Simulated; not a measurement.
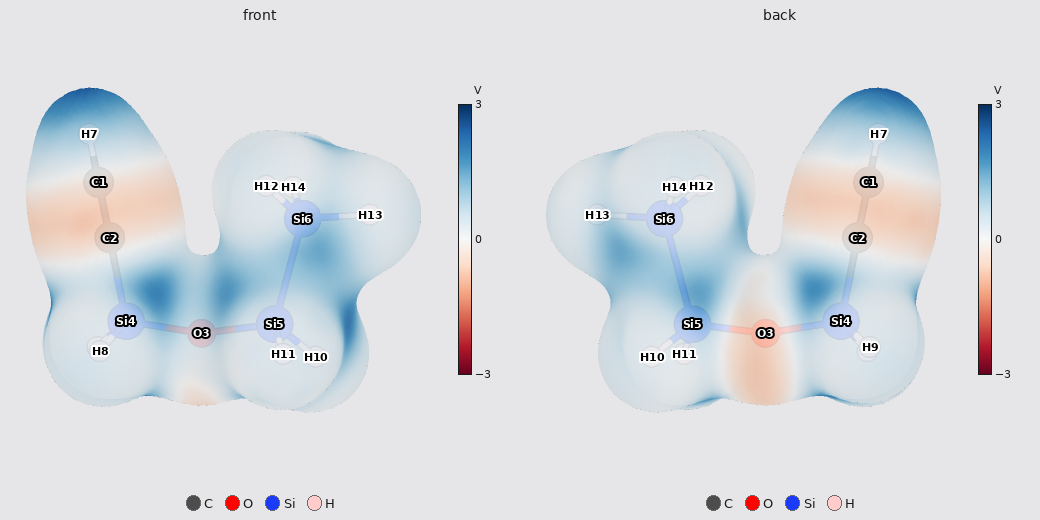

The picture shows: C₂H₈OSi₃. The electrostatic potential painted on the density surface at 0.004 e/bohr³, seen from the front and from behind; the colour scale runs from red (negative) to blue (positive).

Geometry: B3LYP/def2-SVP.

Method: isolated molecule in a Gaussian basis; Kohn-Sham density functional theory, functional PBE0.

```yaml
atoms:
  - { symbol: C, position_ang: [-3.5613, -0.5701, 0.3728] }
  - { symbol: C, position_ang: [-2.6282, -0.1511, 1.0341] }
  - { symbol: O, position_ang: [0.1961, 0.3271, 1.2020] }
  - { symbol: Si, position_ang: [-1.2213, 0.4846, 2.0367] }
  - { symbol: Si, position_ang: [1.1827, 0.5043, -0.1301] }
  - { symbol: Si, position_ang: [0.2063, -0.4057, -2.0777] }
  - { symbol: H, position_ang: [-4.3852, -0.9405, -0.2105] }
  - { symbol: H, position_ang: [-1.4781, 1.9163, 2.3508] }
  - { symbol: H, position_ang: [-1.1247, -0.3096, 3.2873] }
  - { symbol: H, position_ang: [2.4706, -0.1897, 0.1617] }
  - { symbol: H, position_ang: [1.4760, 1.9546, -0.3474] }
  - { symbol: H, position_ang: [-1.0259, 0.3422, -2.4651] }
  - { symbol: H, position_ang: [1.1942, -0.3041, -3.1960] }
  - { symbol: H, position_ang: [-0.1411, -1.8438, -1.8792] }
```

> Where is the surface potential most negative and most positive?

The most negative region (about −0.7 V) lies over C1, C2 and O3, the most positive (about +2.4 V) over H7.

Time and hardware: the run behind this (14 atoms in its input) took 5.4 s of wall time on 4 threads of Arm Neoverse V1. Launch command: `dft run input.yaml --threads 4 --pin off --max-ram 7830MiB --events-out events.jsonl --progress --plain --runs-dir runs`. The host was shared, so the time is rough. The program was a development build.
